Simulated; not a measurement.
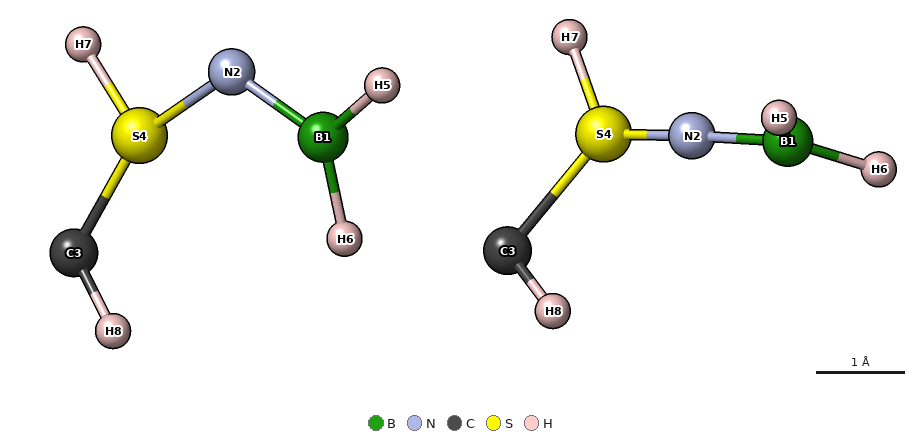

Two geometries of CH$_{4}$BNS, drawn at one scale. One is the start of a relaxation, the other its converged end. A ball-and-stick model, seen at a tilt.

The calculation used an electronic-structure code, RKS PBE-D4/def2-SVP. Settings: force threshold 0.03 eV/Å; at most 250 steps.

Which one is relaxed?

The left one is the relaxed one. The largest move after the best rigid fit is that of H6, 1.20 Å. Largest moves by element: H 1.20 Å, N 0.78 Å, C 0.35 Å, B 0.11 Å, S 0.05 Å. Among the contacts that change: N2–S4 1.237 → 1.621 Å, C3–S4 1.759 → 1.613 Å, B1–N2 1.357 → 1.420 Å, C3–H8 1.060 → 1.117 Å. Among the angles between lasting bonds that change: B1–N2–S4 178.1° → 119.9°, N2–S4–C3 126.6° → 149.1°, N2–S4–H7 122.1° → 103.1°. Over 26 accepted moves (30 points after the start) the energy falls by 5.324 eV. The largest force component goes from 33 to 0.024 eV/Å. The line search rejected the trial steps at points 9, 20, 25, 27 of the run, counted from 0. The forces were under the threshold at step 10 (counted from 0), but the run went on from there.

Cost: the run behind this (8 atoms in its input) needed 68 s of wall time on 2 threads of Intel Xeon Platinum 8259CL. The command was `dft run in.yaml --threads 2 --pin off --events-out ev --progress --plain --max-ram 4352MiB`. The host was shared, so the time is rough. The program was a development build.
